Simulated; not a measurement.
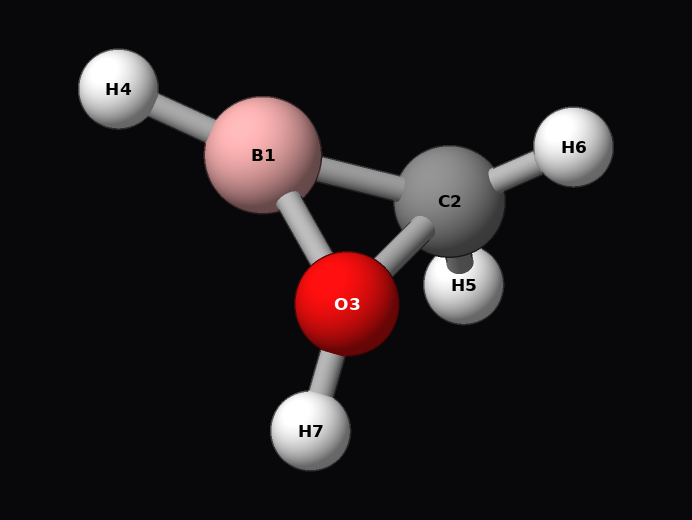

The questions are on Mulliken charges. Charge +1, singlet. The geometry was computed by an optimisation with PBE0-D4/def2-TZVP. No frequency run is at hand to confirm it as a minimum. Properties computed with RKS PBE0-D4/def2-TZVP.

List the Mulliken charges.

```
atom  value (e)
  B1       0.27
  C2      −0.13
  O3      −0.20
  H4       0.17
  H5       0.23
  H6       0.24
  H7       0.42
```

Mulliken values depend strongly on the basis set and can even reverse the polarity of a bond.

Time and hardware: the PBE0-D4/def2-TZVP relaxation behind this (7 atoms in its input) took 20 s (wall time) on 2 threads of Intel Xeon Platinum 8488C. The host was shared, so the time is rough. The program was a development build.
